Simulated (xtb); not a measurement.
**C3H6B2 (SMILES BBC1C=C1) at GFN0-xTB**

Aim: the electronic atomisation energy of C3H6B2 at GFN0-xTB, from 4 runs. 

The results are computed with xtb 6.7.1.

6 further runs of the same task are left out: 6 set aside as unsound or not needed.

### 1 The structure to begin with

The species is C3H6B2 (11 atoms), meant as a singlet with charge 0. As SMILES, `BBC1C=C1`. The shape is that of a GFN2-xTB optimisation. This is one conformer, not always the lowest.

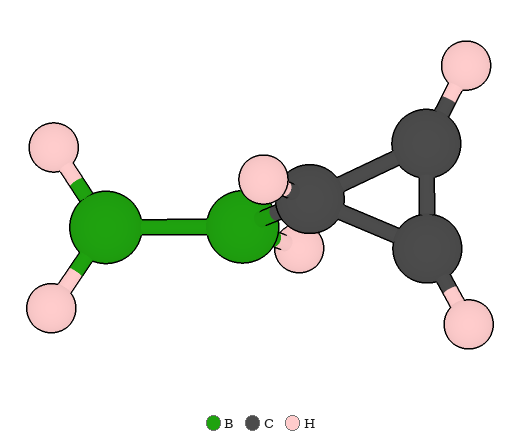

The structure, seen from a chosen angle (boron green, carbon dark grey, hydrogen pink).

### 2 Energy and forces at GFN0-xTB

Contents of .CHRG:

```
0
```

Contents of .UHF:

```
0
```

Contents of in.coord:

```
$coord angs
    -1.2420400    -0.8328900    -1.6967100  B
    -0.3854400     0.1802700    -0.7545300  B
     0.2984500    -0.2178400     0.5778000  C
     1.5454900     0.5213000     1.0790800  C
     0.4622900     0.8037100     1.7115500  C
    -0.7594300    -1.4551400    -2.5685100  H
    -2.4012200    -0.9820500    -1.5793600  H
    -0.2438600     1.3133200    -1.0549100  H
     0.2257400    -1.2539700     0.9175200  H
     2.5874700     0.6137500     0.9036700  H
    -0.0874500     1.3095600     2.4644000  H
$end
```

Launch:

```sh
$ xtb in.coord --gfn 0 --grad > out.txt
```

Standard output:

```text
* xtb version 6.7.1
[...]
          :  # basis functions                  32          :
[...]
          :  # electrons                        24          :
[...]
 Zeroth order Hamiltonian       ...        0 min,  0.000 sec ( 15.866%)
[...]
         ::                     SUMMARY                     ::
         :::::::::::::::::::::::::::::::::::::::::::::::::::::
         :: total energy             -12.152470823077 Eh    ::
         :: gradient norm              0.034730884676 Eh/a0 ::
         :: HOMO-LUMO gap              3.709939643045 eV    ::
         ::.................................................::
         :: H0 energy                -12.351260168279 Eh    ::
         :: repulsion energy           0.226819943740 Eh    ::
         :: electrostat energy        -0.013344804106 Eh    ::
         :: -> Gsolv                   0.000000000000 Eh    ::
         ::    -> Gsasa                0.000000000000 Eh    ::
         ::    -> Gshift               0.000000000000 Eh    ::
         :: dispersion energy         -0.002432471997 Eh    ::
         :: short-range corr.         -0.012253322435 Eh    ::
         :: add. restraining           0.000000000000 Eh    ::
         :: total charge               0.000000000000 e     ::
         :::::::::::::::::::::::::::::::::::::::::::::::::::::
[...]
        12        2.0000           -0.3957961             -10.7702 (HOMO)
        13                         -0.2594583              -7.0602 (LUMO)
[...]
     #   Z          covCN         q      C6AA      α(0)
     1   5          2.842    -0.134    40.735    10.397
     2   5          2.805    -0.093    39.409    10.231
     3   6          3.775     0.057    22.003     6.764
     4   6          2.883    -0.169    34.135     9.548
     5   6          2.882    -0.168    34.122     9.546
     6   1          0.937     0.071     2.073     2.251
     7   1          0.937     0.071     2.071     2.250
     8   1          0.935     0.082     1.957     2.187
     9   1          0.924     0.055     2.261     2.352
    10   1          0.927     0.114     1.662     2.016
    11   1          0.927     0.114     1.663     2.016
[...]
          | TOTAL ENERGY              -12.152470823077 Eh   |
          | GRADIENT NORM               0.034730884676 Eh/α |
          | HOMO-LUMO GAP               3.709939643045 eV   |
           -------------------------------------------------
[...]
```

Standard error:

```text
normal termination of xtb
```

Run time: 0.017 s. Hardware: 1 thread of Arm Neoverse V2, shared host.

### 3 The B atom: a single-point energy at GFN0-xTB

Contents of xcontrol:

```
$chrg 0
$spin 1
$end
```

Contents of mol.coord:

```
$coord
      0.000000000000      0.000000000000      0.000000000000  b
$end
```

Run the same way, it converges to -1.11287 Eh (log not shown).

### 4 The C atom: a single-point energy at GFN0-xTB

.CHRG is that of step 2.

Contents of .UHF:

```
2
```

Contents of mol.xyz:

```xyz
1

C      0.000000     0.000000     0.000000
```

Run the same way, it converges to -1.87986 Eh (log not shown).

### 5 The H atom: a single-point energy at GFN0-xTB

Contents of input.inp:

```
$chrg 0
$spin 1
$end
```

Contents of struc.xyz:

```xyz
1
H
H      0.00000     0.00000     0.00000
```

Run the same way, it converges to -0.43814 Eh (log not shown).

### 6 Summary of results

At GFN0-xTB:

```
                                quantity         value
                  molecule: total energy  -12.15247 Eh
                 molecule: dipole moment        1.61 D
                   molecule: HOMO energy     -10.77 eV
                   molecule: LUMO energy      -7.06 eV
                 molecule: HOMO–LUMO gap       3.71 eV
             molecule: dispersion energy  -6.39 kJ/mol
      molecule: largest force on an atom    1.000 eV/Å
molecule: mean polarisability (D4 model)    59.6 bohr³
                    B atom: total energy   -1.11287 Eh
                   B atom: dipole moment        0.00 D
     B atom: HOMO energy (partly filled)      -7.18 eV
                     B atom: LUMO energy      -7.18 eV
  B atom: mean polarisability (D4 model)    22.1 bohr³
                    C atom: total energy   -1.87986 Eh
                   C atom: dipole moment        0.00 D
     C atom: HOMO energy (partly filled)      -9.80 eV
                     C atom: LUMO energy      -9.80 eV
  C atom: mean polarisability (D4 model)    12.3 bohr³
                    H atom: total energy   -0.43814 Eh
                   H atom: dipole moment        0.00 D
     H atom: HOMO energy (partly filled)     -11.92 eV
  H atom: mean polarisability (D4 model)     5.0 bohr³
           electronic atomisation energy     45.125 eV
```

What this shows: The method runs without spin polarisation, so open shells lack the exchange term that lowers high spin: such energies come out too high. The largest force (molecule) is 1.00 eV/Å: the shape isn't a stationary point for this species at this level. Taking the molecule apart into free atoms costs 45.12 eV (1041 kcal/mol), before zero-point energy and without spin-orbit coupling. Tight-binding and semi-empirical models aren't fitted to free atoms, so this value can be far from the true one.
